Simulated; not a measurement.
# Lattice dynamics of Mg2CuO2F (built on the sites of a database entry of Ba2CuClO2)

Aim: the phonons of Mg2CuO2F (built on the sites of a database entry of Ba2CuClO2) at a cell relaxed beforehand at this level.

Program: an electronic-structure code. Level of theory: DFT PBEsol, scalar-relativistic, plane waves, PAW. Results are calculated unless marked as measured.

The structure was built from a prototype and need not be the compound's stable phase.

### 1. Starting point

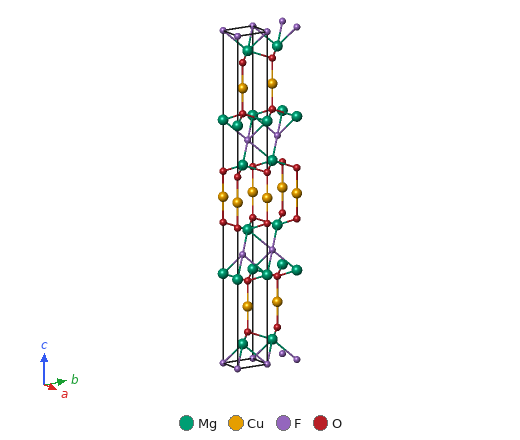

Start, viewed slightly off an axis; magnesium teal, copper orange, fluorine purple, oxygen red. 1×2×1 cells are drawn. This picture shows the conventional cell, with its axes. Bonds to atoms that aren't drawn are left out. Some periodic images of atoms are drawn too.

### 2. Modes at Γ

The cell comes from relaxations at this level that are not shown. The zone centre is the only wavevector solved here; it holds the modes that light can see, as far as symmetry allows. The response to a homogeneous field gives the Born charges and the dielectric tensor.

input.yaml reads:

```yaml
crystal:
  lattice:
    - [1.5956666644, 0.9212585782, 7.9442894354]
    - [-1.5956666644, 0.9212585782, 7.9442894354]
    - [0.0, -1.8425171565, 7.9442894354]
  atoms:
    - { symbol: Mg, position: [0.2689020258, 0.2689020258, 0.2689020258] }
    - { symbol: Mg, position: [0.7310979742, 0.7310979742, 0.7310979742] }
    - { symbol: Cu, position: [0.5, 0.5, 0.5] }
    - { symbol: F, position: [0.0, 0.0, 0.0] }
    - { symbol: O, position: [0.4232170508, 0.4232170508, 0.4232170508] }
    - { symbol: O, position: [0.5767829492, 0.5767829492, 0.5767829492] }
kpoints:
  mp_grid: { grid: [9, 9, 9] }
hamiltonian:
  xc: pbesol
scf:
  occupations: { method: fixed }
output:
  eigenvalues: true
phonons:
  method: dfpt
  dielectric: true
  rigid_motions: translations
```

On the command line:

```console
dft run input.yaml --threads 8 --pin off --max-ram 14336MiB --backend cpu --events-out ev --progress --plain --runs-dir out
```

Numbers of over 12 decimals in the logs are rounded to 6 here.

The log of the run:

```text
Engine: dft, aarch64-unknown-linux-gnu
Pseudopotentials: kind: paw
Pseudopotential: Mg, paw, valence charge 10, recommended cutoff 420 eV (normal), Mg.paw
Pseudopotential: Cu, paw, valence charge 19, recommended cutoff 420 eV (normal), Cu.paw
Pseudopotential: F, paw, valence charge 7, recommended cutoff 420 eV (normal), F.paw
Pseudopotential: O, paw, valence charge 6, recommended cutoff 420 eV (normal), O.paw
Functional definition: PBEsol
  exchange = pbesol_x
  correlation = pbesol_c
Crystal: 6 atoms, lattice volume = 70.070 Å³
Basis set: ecut = 420 eV, 1383 PW (Γ), exchange–correlation on 120×120×120 points (8 copies of the dense FFT grid, shifted against one another)
Bands: 35, of which v1, the nominal top of the filled ones, is band 29 counted from 1 (28 counted from 0)
Symmetry: 12 space group operations
k-points: 205 of 729 (irreducible under 2 space group operations, time reversal used)
Non-local potential: Mg, projectors of the file, l = 0: 3, l = 1: 2, l = 2: 1
Non-local potential: Cu, projectors of the file, l = 0: 3, l = 1: 2, l = 2: 3, l = 3: 1
Non-local potential: F, projectors of the file, l = 0: 2, l = 1: 2, l = 2: 1
Non-local potential: O, projectors of the file, l = 0: 2, l = 1: 2, l = 2: 1
PAW form: soft (Blöchl's): semilocal exchange-correlation on the pseudo side does not see the compensation charge
PAW frozen core: Mg, regenerated for the run's functional, and the local potential with it (the file was generated under x = pbe(κ = 0.804, μ = 0.219515), c = pbe(β = 0.066725))
PAW frozen core: Cu, regenerated for the run's functional, and the local potential with it (the file was generated under x = pbe(κ = 0.804, μ = 0.219515), c = pbe(β = 0.066725))
PAW frozen core: F, regenerated for the run's functional, and the local potential with it (the file was generated under x = pbe(κ = 0.804, μ = 0.219515), c = pbe(β = 0.066725))
PAW frozen core: O, regenerated for the run's functional, and the local potential with it (the file was generated under x = pbe(κ = 0.804, μ = 0.219515), c = pbe(β = 0.066725))
PAW one-centre angular grid: Mg, 110 points (default); XC on 64 Gauss nodes
PAW one-centre angular grid: Cu, 590 points (default); XC on 64 Gauss nodes
PAW one-centre angular grid: F, 110 points (default); XC on 64 Gauss nodes
PAW one-centre angular grid: O, 110 points (default); XC on 64 Gauss nodes
Initial density: superposition of atomic densities (neutral atoms: chi_scale 0, normalization atom), corrected by the library's trained network
Initial wavefunctions: pseudopotential atomic-orbital guess
Functional: x = pbesol(κ = 0.804, μ = 0.123457), c = pbesol(β = 0.046)
SCF iter   1: F=—  HF=-12340.552566 eV  |F-HF|=—  |Δ(HF+E_count)|=         —  Δρ=1.58e-2  dr2=1.69e-1  ethr=1.77e-3  ⟨swp⟩=5.0  Hψ=24720  notcnv=0  defer=819
preconditioner: auto → Resta (q_TF=auto, 2.644 Å⁻¹)  ε∞=4.9  [insulator: Δε(μ)=1.545 eV  Ē_g=13.111 eV  n_scr=30 (ndim 8)  ℏωp=25.9 eV  f_vac=0.015  ε∞_Penn≈4.9]
SCF iter   2: F=—  HF=-12340.508776 eV  |F-HF|=—  |Δ(HF+E_count)|=   4.38e-2  Δρ=3.15e-3  dr2=1.42e-2  ethr=2.92e-4  ⟨swp⟩=2.0  Hψ=12732  notcnv=0  defer=805
SCF iter   3: F=—  HF=-12340.506576 eV  |F-HF|=—  |Δ(HF+E_count)|=   2.20e-3  Δρ=3.59e-3  dr2=7.95e-3  ethr=2.46e-5  ⟨swp⟩=2.4  Hψ=10893  notcnv=0  defer=820
SCF iter   4: F=—  HF=-12340.505251 eV  |F-HF|=—  |Δ(HF+E_count)|=   1.33e-3  Δρ=1.70e-3  dr2=3.37e-3  ethr=1.37e-5  ⟨swp⟩=2.0  Hψ=12598  notcnv=0  defer=820
SCF iter   5: F=—  HF=-12340.504435 eV  |F-HF|=—  |Δ(HF+E_count)|=   8.16e-4  Δρ=6.50e-4  dr2=5.41e-4  ethr=5.82e-6  ⟨swp⟩=2.0  Hψ=8709  notcnv=0  defer=814
SCF iter   6: F=—  HF=-12340.504298 eV  |F-HF|=—  |Δ(HF+E_count)|=   1.38e-4  Δρ=1.65e-4  dr2=2.25e-5  ethr=9.32e-7  ⟨swp⟩=2.0  Hψ=9588  notcnv=0  defer=739
SCF iter   7: F=—  HF=-12340.504296 eV  |F-HF|=—  |Δ(HF+E_count)|=   1.79e-6  Δρ=5.93e-5  dr2=1.74e-6  ethr=3.89e-8  ⟨swp⟩=2.0  Hψ=9489  notcnv=0  defer=377
[...]
k-points: 110 of 1000
[...]
Eigensolver: Dense (110 Hₖ)
[...]
SCF 1 converged in 6 iterations: F = -12340.466631 eV  dr2 = 2.66e-8
DFPT response loops at Γ: preconditioner auto → Resta (q_TF=auto, 2.644 Å⁻¹)  ε∞=6.6 (no band partly filled); β = 1.00, the filter's whole step (`scf.mixing.beta` (0.50) is not read by the response loops at its default; to damp them type it under 1.00, their step now; it binds the ground state too); Broyden in place of MSR1
SCF converged after 13 iterations
Free energy (F): -12340.504282 eV
Harris-Foulkes:  -12340.504282 eV  (|F-HF|=4.91e-11)
Internal energy: -12340.504282 eV  (E = F + TS)
E sigma→0 (E₀):  -12340.504282 eV
Fermi energy:    7.993644 eV
--- Per-component energies (eV) ---
  E_band       = -1171.341986
  E_kinetic    = 1012.723374
  E_local      = -9438.890669  (includes V_loc(G=0)·N_el)
  E_nonlocal   = 758.138649
  E_hartree    = 3810.150296
  E_xc         = -371.995774
  E_vxc        = -479.906601  (∫ρ·V_xc dr)
  E_paw        = -2689.572285  (= ΣΔE_a)
  E_vpaw       = -643.714945  (= ΣTr[D̂ρ^β])
  E_aug_tail   = 0.007060  (compensation charges beyond the density's cutoff)
  E_ewald      = -5421.501877
  E_core_change = 0.436945  (= ΣΔE_core)
  E_smearing   = -0.000000  (= −TS)
  E_closure    = 0.000000  (closes the sum)
  Σ components = -12340.504282   (vs F -12340.504282, Δ=0.00e0)
--- Band table (eV; the first three rows and the last of 205) ---
  k-point 0: bands = [... 25 lower, 6.6617, 6.6617, 7.5230, 7.5230, 9.3400, 12.6560, 12.7209, 15.9345, ... 2 higher]
  k-point 1: bands = [... 25 lower, 6.6369, 6.7159, 7.4708, 7.5169, 9.7112, 12.6562, 13.1677, 16.2007, ... 2 higher]
  k-point 2: bands = [... 25 lower, 6.6472, 6.8518, 7.3596, 7.5013, 10.5364, 12.6995, 14.1679, 16.6388, ... 2 higher]
  k-point 204: bands = [... 25 lower, 6.6374, 6.7158, 7.4595, 7.5264, 10.6848, 11.1586, 14.0323, 15.7520, ... 2 higher]
--- Phonons (Γ-DFPT): 8 representative perturbations + reference, on 205 of 729 k-points (Σ response iterations 29) ---
  k mesh reduced under 2 symmetry operations, with k and −k counted as one. Each operation leaves every solved perturbation unchanged. A smaller set is not considered because the run solves the response to a homogeneous field
  ASR residual: 2.255e-4 → 0.000e0 eV/Å²; symmetrization residual: 5.694e-6 eV/Å²
  ASR residual per site (eV/Å²): 1.16e-5 1.16e-5 2.26e-4 7.58e-5 8.58e-5 8.58e-5
  Γ frequencies (cm⁻¹): 0.00 0.00 0.00 69.94 69.94 83.27 83.27 156.44 156.44 246.18 284.33 310.72 559.17 559.17 568.58 568.58 641.09 659.42
  ε∞ (high-frequency dielectric tensor):
        4.255144     0.000000     0.000000
        0.000000     4.255144     0.000000
        0.000000     0.000000     3.395546
  ε⁰ (static dielectric tensor: ions relaxed, cell fixed):
       21.988411    -0.000000     0.000000
       -0.000000    21.988411     0.000000
        0.000000     0.000000    11.902318
  ε⁰ − ε∞ (ionic part):
       17.733267    -0.000000     0.000000
       -0.000000    17.733267     0.000000
        0.000000     0.000000     8.506772
  softest optical mode at Γ: 69.94 cm⁻¹; the repairs (sum rule, projections) moved no ω² at Γ by more than (1.79 cm⁻¹)²
  Born effective charges Z* (e; rows j = field, columns β = displacement):
    site 0:
         2.01005   -0.00000    0.00000
         0.00000    2.01005   -0.00000
         0.00000   -0.00000    2.18256
    site 1:
         2.01005   -0.00000    0.00000
         0.00000    2.01005   -0.00000
[...]
site 2:
[...]
site 3:
[...]
site 4:
[...]
site 5:
[...]
Z* charge neutrality: 3.674e-3 e pre-enforcement
  solved inside a basis spanned on kpoints, on 10×10×10 k-points, its susceptibility summed on 14×14×14: ε∞ is read to err by 1.2e-2, Z* by 2.1e-2 e (field_mesh: kpoints solves on kpoints); Z* is corrected for what the basis lacks
  optical modes at Γ without the LO–TO term, one row a degenerate level:
      ω (cm⁻¹)  modes    IR ((D/Å)²/amu)
[...]
optical modes at Γ + LO–TO along q̂ = [1.0000, 0.0000, 0.0000]:
      ω (cm⁻¹)  modes    IR ((D/Å)²/amu)
[...]
optical modes at Γ + LO–TO along q̂ = [0.0000, 1.0000, 0.0000]:
      ω (cm⁻¹)  modes    IR ((D/Å)²/amu)
[...]
optical modes at Γ + LO–TO along q̂ = [0.0000, 0.0000, 1.0000]:
      ω (cm⁻¹)  modes    IR ((D/Å)²/amu)
[...]
414.41      1             8.7195
        559.17      2             0.0000
        568.58      2            27.4977
        659.42      1             0.0000
        714.56      1            14.7430
```

The job ended after 3.5 min (8 threads of Arm Neoverse V2, shared host; peak memory 2.6 GiB).

In the SCF lines HF is the Harris–Foulkes energy and dr2 the Hartree energy of the density residual, in eV; the loop may stop once dr2 is under the threshold and the program's other checks hold. Hψ counts applications of the Hamiltonian.

This step gave:

```yaml
gap_on_the_k_mesh: 1.346 eV
volume_per_atom: 11.68 Å³
sum_rule_residual_before_enforcement: 2.26e-4 eV/Å²
miss_of_the_charge_sum_rule: 0.003674 e
estimated_error_of_the_dielectric_tensor: 0.01198
estimated_error_of_the_born_charges: 0.02099 e
point_group: -3m
highest_optical_mode_at_the_zone_centre_no_lo_to_term: 659.4 cm⁻¹
lowest_optical_zone_centre_mode: 69.94 cm⁻¹
mean_high_frequency_dielectric_constant: 3.969
largest_born_charge_third_of_the_trace: 2.068 e
mean_static_dielectric_constant: 18.63
top_of_the_zone_centre_spectrum_with_the_field: 714.6 cm⁻¹
```

Without the LO-TO term. Patterns of degenerate modes are one choice out of their space. The modes at Γ (shares of kinetic energy by element, %):

| mode | frequency (cm⁻¹) | symmetry | Mg % | Cu % | F % | O % |
| --- | --- | --- | --- | --- | --- | --- |
| 1 | 0.0 | acoustic | 30 | 39 | 12 | 20 |
| 2 | 0.0 | acoustic | 30 | 39 | 12 | 20 |
| 3 | 0.0 | acoustic | 30 | 39 | 12 | 20 |
| 4 | 69.9 | Eu | 7 | 3 | 88 | 2 |
| 5 | 69.9 | Eu | 7 | 3 | 88 | 2 |
| 6 | 83.3 | Eg | 63 | 0 | 0 | 37 |
| 7 | 83.3 | Eg | 63 | 0 | 0 | 37 |
| 8 | 156.4 | Eu | 29 | 57 | 0 | 13 |
| 9 | 156.4 | Eu | 29 | 57 | 0 | 13 |
| 10 | 246.2 | A2u | 46 | 1 | 50 | 3 |
| 11 | 284.3 | A2u | 24 | 38 | 35 | 4 |
| 12 | 310.7 | A1g | 88 | 0 | 0 | 12 |
| 13 | 559.2 | Eg | 37 | 0 | 0 | 63 |
| 14 | 559.2 | Eg | 37 | 0 | 0 | 63 |
| 15 | 568.6 | Eu | 34 | 0 | 0 | 66 |
| 16 | 568.6 | Eu | 34 | 0 | 0 | 66 |
| 17 | 641.1 | A2u | 0 | 22 | 4 | 74 |
| 18 | 659.4 | A1g | 12 | 0 | 0 | 88 |

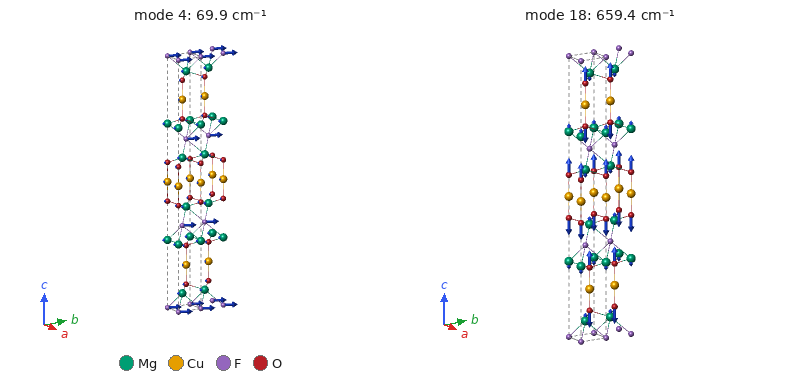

Displacement patterns of modes 4 and 18 at Γ; arrows are exaggerated. Bonds to atoms that aren't drawn are left out. 1×2×1 conventional cells are drawn. Some periodic images of atoms are drawn too.

Optical modes at the zone centre, without and with the macroscopic field of the longitudinal modes; each column is sorted by frequency, so a row need not hold one and the same mode. Modes with and without the field, by row:

| rank among optical modes | no field (cm⁻¹) | q along (1, 0, 0) (cm⁻¹) | q along (0, 0, 1) (cm⁻¹) |
| --- | --- | --- | --- |
| 1 | 69.9 | 69.9 | 69.9 |
| 2 | 69.9 | 83.3 | 69.9 |
| 3 | 83.3 | 83.3 | 83.3 |
| 4 | 83.3 | 133.5 | 83.3 |
| 5 | 156.4 | 156.4 | 156.4 |
| 6 | 156.4 | 162.2 | 156.4 |
| 7 | 246.2 | 246.2 | 283.7 |
| 8 | 284.3 | 284.3 | 310.7 |
| 9 | 310.7 | 310.7 | 414.4 |
| 10 | 559.2 | 559.2 | 559.2 |
| 11 | 559.2 | 559.2 | 559.2 |
| 12 | 568.6 | 568.6 | 568.6 |
| 13 | 568.6 | 641.1 | 568.6 |
| 14 | 641.1 | 653 | 659.4 |
| 15 | 659.4 | 659.4 | 714.6 |

Born charge (rows field, columns displacement) (e), principal values of the symmetric part by kind of site:

| atom | atoms with these values | low | middle | high | mean |
| --- | --- | --- | --- | --- | --- |
| Mg1 | 2 | 2.01 | 2.01 | 2.18 | 2.07 |
| Cu3 | 1 | 0.30 | 0.30 | 1.16 | 0.59 |
| F4 | 1 | -1.78 | -1.20 | -1.20 | -1.40 |
| O5 | 2 | -1.87 | -1.56 | -1.56 | -1.66 |

In full for Cu3:

```
0.30 0.00 0.00
0.00 0.30 0.00
0.00 0.00 1.16
```

High-frequency dielectric tensor:

```
4.26 0.00 0.00
0.00 4.26 0.00
0.00 0.00 3.40
```

Static dielectric tensor (ions relaxed, fixed cell):

```
21.99  0.00  0.00
 0.00 21.99  0.00
 0.00  0.00 11.90
```

Transverse modes. Infrared lines, with heights relative to the strongest:

| position (cm⁻¹) | label | relative intensity |
| --- | --- | --- |
| 70 | Eu | 19 |
| 83 | Eg | 0.0 |
| 156 | Eu | 0.9 |
| 246 | A2u | 57 |
| 284 | A2u | 0.8 |
| 311 | A1g | 0.0 |
| 559 | Eg | 0.0 |
| 569 | Eu | 100 |
| 641 | A2u | 28 |
| 659 | A1g | 0.0 |

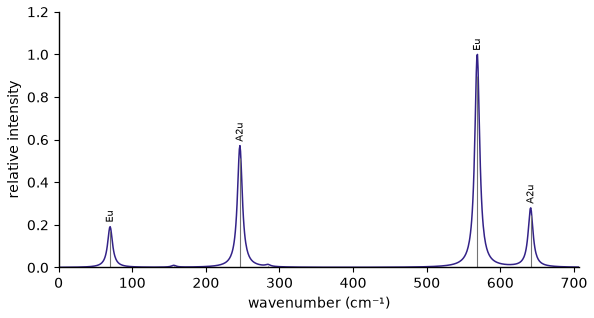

The infrared spectrum, broadened with Lorentzians of width 8 cm⁻¹; bars mark the lines.

Before it was imposed, the acoustic sum rule was missed by 2.3e-4 eV/Å² and the charge sum rule by 0.0037 e. Small misses are needed for a sound result but don't prove that mesh and cutoff are converged. The lowest optical mode is real, 69.9 cm⁻¹.

### 3. Another isotope, element Cu, natural mass 63.546 amu

An isotope changes the mass and not the force constants, so no new electronic calculation is needed; the shifts show which modes move this element.

The same force constants with the mass of Cu changed from 63.546 to 64.928 u (phonopy, no LO-TO term). Both lists are sorted by frequency; levels can cross, so a row need not hold one and the same mode. Modes under 3 cm⁻¹ are left out. Isotope shifts, by row:

| q | rank | natural mass (cm⁻¹) | changed mass (cm⁻¹) |
| --- | --- | --- | --- |
| 0 0 0 | 4 | 69.94 | 69.92 |
| 0 0 0 | 5 | 69.94 | 69.92 |
| 0 0 0 | 6 | 83.27 | 83.27 |
| 0 0 0 | 7 | 83.27 | 83.27 |
| 0 0 0 | 8 | 156.4 | 155.5 |
| 0 0 0 | 9 | 156.4 | 155.5 |
| 0 0 0 | 10 | 246.2 | 246.2 |
| 0 0 0 | 11 | 284.3 | 283.2 |
| 0 0 0 | 12 | 310.7 | 310.7 |
| 0 0 0 | 13 | 559.2 | 559.2 |
| 0 0 0 | 14 | 559.2 | 559.2 |
| 0 0 0 | 15 | 568.6 | 568.6 |
| 0 0 0 | 16 | 568.6 | 568.6 |
| 0 0 0 | 17 | 641.1 | 639.5 |
| 0 0 0 | 18 | 659.4 | 659.4 |

A mode of this element alone would shift by -1.07 %. The highest zone-centre frequency without the field goes from 659.4 to 659.4 cm⁻¹ (+0.0 %). The product of the frequency ratios over all optical modes at Γ is 0.981; the product rule, (m/m′)^(3k/2) (M′/M)^(3/2) with k = 1 such atoms and M the mass of the cell, gives 0.981.

### 4. Isotope substitution, element Mg, natural mass 24.305 amu

The same for Mg, from 24.30 to 25.98 u.

The same force constants with the mass of Mg changed from 24.305 to 25.983 u (phonopy, no LO-TO term). Both lists are sorted by frequency; levels can cross, so a row need not hold one and the same mode. Modes under 3 cm⁻¹ are left out. Isotope shifts, by row:

| q | rank | natural mass (cm⁻¹) | changed mass (cm⁻¹) |
| --- | --- | --- | --- |
| 0 0 0 | 4 | 69.94 | 69.78 |
| 0 0 0 | 5 | 69.94 | 69.78 |
| 0 0 0 | 6 | 83.27 | 81.52 |
| 0 0 0 | 7 | 83.27 | 81.52 |
| 0 0 0 | 8 | 156.4 | 154.9 |
| 0 0 0 | 9 | 156.4 | 154.9 |
| 0 0 0 | 10 | 246.2 | 242.2 |
| 0 0 0 | 11 | 284.3 | 282.3 |
| 0 0 0 | 12 | 310.7 | 301.6 |
| 0 0 0 | 13 | 559.2 | 552.4 |
| 0 0 0 | 14 | 559.2 | 552.4 |
| 0 0 0 | 15 | 568.6 | 562.3 |
| 0 0 0 | 16 | 568.6 | 562.3 |
| 0 0 0 | 17 | 641.1 | 641.1 |
| 0 0 0 | 18 | 659.4 | 657 |

A mode of this element alone would shift by -3.28 %. The highest zone-centre frequency without the field goes from 659.4 to 657.0 cm⁻¹ (-0.4 %). The product of the frequency ratios over all optical modes at Γ is 0.844; the product rule, (m/m′)^(3k/2) (M′/M)^(3/2) with k = 2 such atoms and M the mass of the cell, gives 0.844.

### 5. Isotope substitution, element O, natural mass 15.999 amu

The same for O, from 16.00 to 18.00 u.

A mode of this element alone would shift by -5.72 %. The highest zone-centre frequency without the field goes from 659.4 to 626.3 cm⁻¹ (-5.0 %). The product of the frequency ratios over all optical modes at Γ is 0.729; the product rule, (m/m′)^(3k/2) (M′/M)^(3/2) with k = 2 such atoms and M the mass of the cell, gives 0.728.

### 6. Results

| Property | Result |
| --- | --- |
| space group (within 0.01 Å) | R-3m |
| volume per atom | 11.7 Å³ |
| gap on the k-mesh | 1.35 eV |
| highest optical mode at the zone centre (no LO-TO term) | 659 cm⁻¹ |
| top of the zone-centre spectrum with the field | 715 cm⁻¹ |
| lowest optical zone-centre mode | 69.9 cm⁻¹ |
| mean high-frequency dielectric constant | 3.97 |
| mean static dielectric constant | 18.6 |
| largest Born charge (third of the trace) | 2.07 e |
| imaginary modes at Γ (the only wavevector solved) | none |

What this shows: The structure is stable against zone-centre distortions, since no mode there is imaginary; other wavevectors were not solved, so zone-boundary instabilities are untested. Without the field, the optical modes at Γ span 70 to 659 cm⁻¹. No dispersion was computed. The highest mode in this list at Γ, 659.4 cm⁻¹, is mostly motion of O (88 % of the kinetic energy). With the macroscopic field of the longitudinal modes the top of the zone-centre spectrum lies at 715 cm⁻¹, against 659 cm⁻¹ without it. Lattice motion raises the mean dielectric constant from 3.969 to 18.63. The strongest infrared line is at 569 cm⁻¹. The starting cell was built on a prototype and not taken from a measurement, so the phase need not exist. These are harmonic frequencies at zero temperature: anharmonic shifts, linewidths and thermal expansion are left out.

[Logs are printed without paths, hosts, clocks, repeated set-up lines and the standing remarks that a program may print on its own settings, such as how far it seeks lower states.]

[Hosts, paths, dates, database ids (printed as entryN), source tags and the programs' standing remarks are cut or masked in the printed files.]
